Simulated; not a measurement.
# Bands of 2H-WTe₂ 6 layers, 2H (AA') along high-symmetry lines

2H-WTe₂ 6 layers, 2H (AA'), a = 3.502 Å in the plane. These bands were calculated with the PBE functional (a plane-wave cutoff of 420 eV and 18 × 18 × 1 k-points). Zero is the top of the valence band.

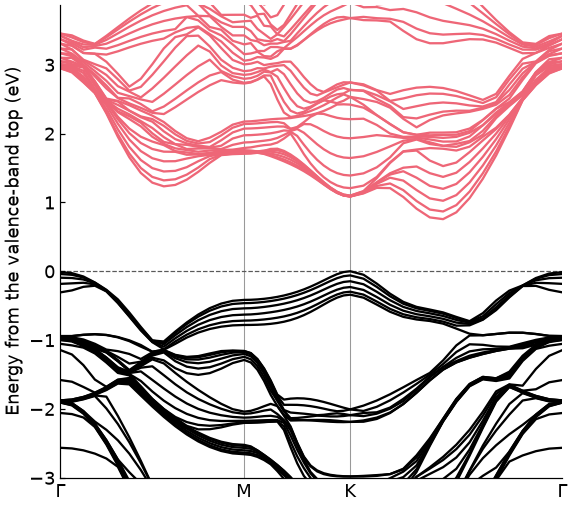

Along this path the valence-band top lies at K and the conduction-band bottom between K and Γ (about 44 % of the way from K). The gap between them is 0.76 eV and indirect; the smallest vertical gap is 1.09 eV, at K. Spin–orbit coupling is left out.

Cost of the run (SCF, bands and DOS, PBE-D3(BJ), Te2W, 18 atoms, k-mesh 18×18×1, cutoff 420 eV): 7.2 min of wall time on 4 threads of Arm Neoverse V1, shared host.
